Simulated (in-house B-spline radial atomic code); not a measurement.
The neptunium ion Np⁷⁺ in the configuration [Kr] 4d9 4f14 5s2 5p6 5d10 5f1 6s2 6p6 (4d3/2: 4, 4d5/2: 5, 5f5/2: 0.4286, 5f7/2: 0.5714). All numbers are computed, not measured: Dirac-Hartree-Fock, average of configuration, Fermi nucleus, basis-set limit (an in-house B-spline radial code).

```
Z = 93
electrons = 86.0
configuration = 1s2 2s2 2p6 3s2 3p6 3d10 4s2 4p6 4d-4 4d+5 4f14 5s2 5p6 5d10 5f1 6s2 6p6
hamiltonian = dirac
method = hf
spin_polarised = False
nucleus = fermi
rms_radius = 5.743554869145866
mass_number = 237
atomic_mass = 237.04817164
speed_of_light = 137.035999084
```

Wanted: the electron density ρ(r) on a logarithmic scale.

The density falls from 4.6×10⁶ electrons/bohr³ at the inner end (r = 0.00021 bohr) to 0.001 at r = 3.05 bohr, a common measure of the size of an atom or ion. The steps in the slope mark the shells; the radial density has its minima at 0.018, 0.073 and 0.21 bohr.

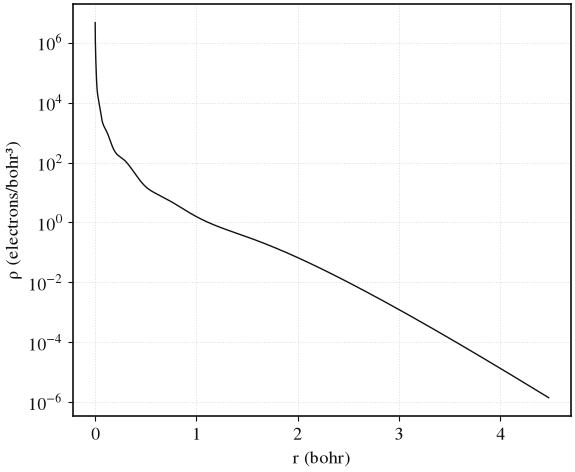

Cost: the run behind this took 1.6 s of wall time on one thread (processor not recorded).
